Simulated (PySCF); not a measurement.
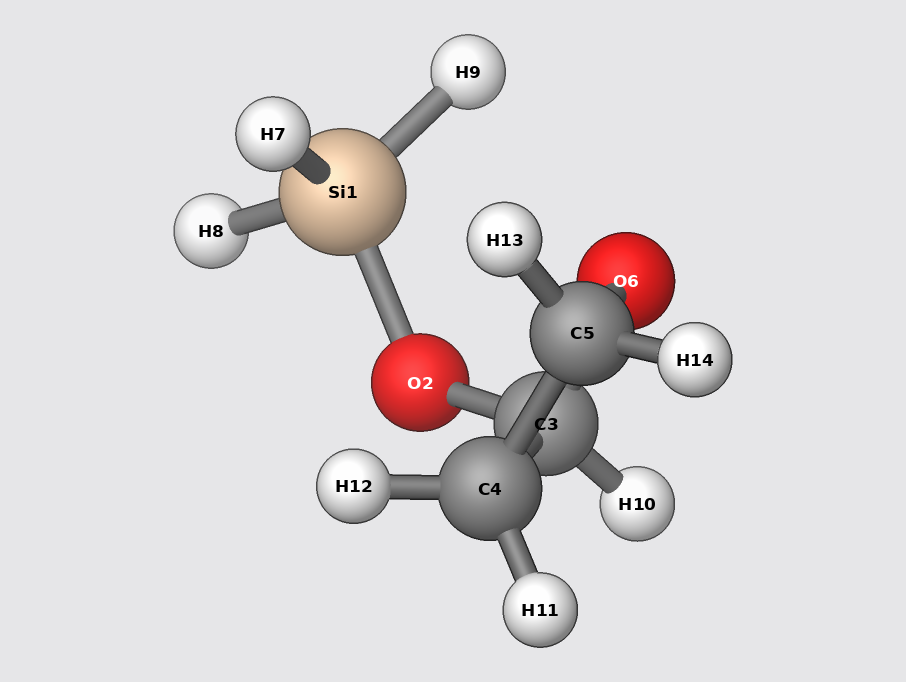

Computed geometry: GFN2-xTB optimisation. No frequency run is at hand to confirm it as a minimum. Method: B3LYP/pcJ-1 indirect spin-spin coupling, non-relativistic, gas phase (PySCF 2.14.0). Isotopes: 13C, 1H, 17O, 29Si.

Give the spin–spin coupling constants of these pairs, with the number of bonds between them: Si1/H9, Si1/H7, Si1/H8, Si1/C3, Si1/O6, Si1/H10.

| pair | bonds apart | J (Hz) |
| --- | --- | --- |
| Si1, H9 | 1 | −243.1 |
| Si1, H7 | 1 | −217.4 |
| Si1, H8 | 1 | −231.9 |
| Si1, C3 | 2 | 3.3 |
| Si1, O6 | 3 | 4.9 |
| Si1, H10 | 3 | −5.7 |

The geometry is semi-empirical. Around Si such bond lengths and angles can be off by a tenth of an ångström or more and by several degrees, and values that hang on the shape move with them.

The B3LYP/pcJ-1 indirect spin-spin coupling run behind this (14 atoms in its input) took 71 s on one thread of Arm Neoverse N1, with a peak memory of 0.93 GiB. The host was shared with other jobs, which can slow a run.
